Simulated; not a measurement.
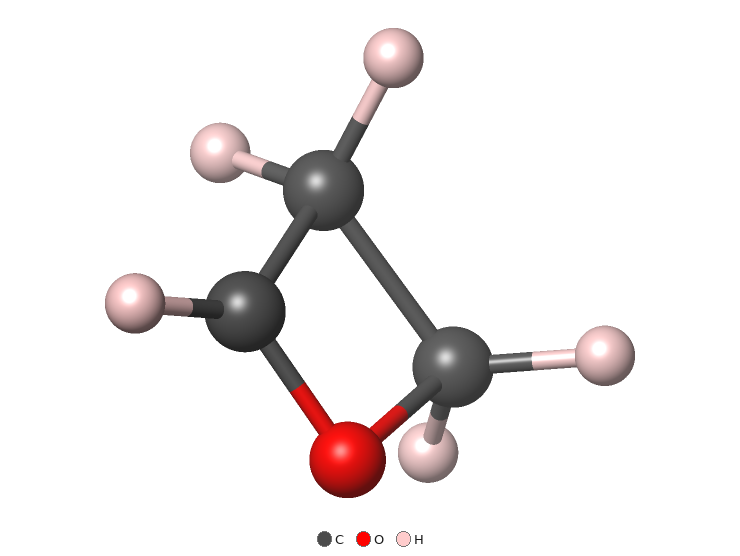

State: charge +1, singlet. The computed structure is the end point of a PBE0-D4/def2-TZVP optimisation. No frequency run is at hand to confirm it as a minimum. Method: RHF-CCSD(T), frozen core/def2-TZVPP.

Computed properties:

The species is C3H5O(+).
- T1 diagnostic: 0.018

Cost: a run of the CCSD(T)/def2-TZVPP calculation behind this (9 atoms in its input) needed 71 s (wall time) on 2 threads of Intel Xeon Platinum 8259CL. The host was shared, so the time is rough. The program was a development build.
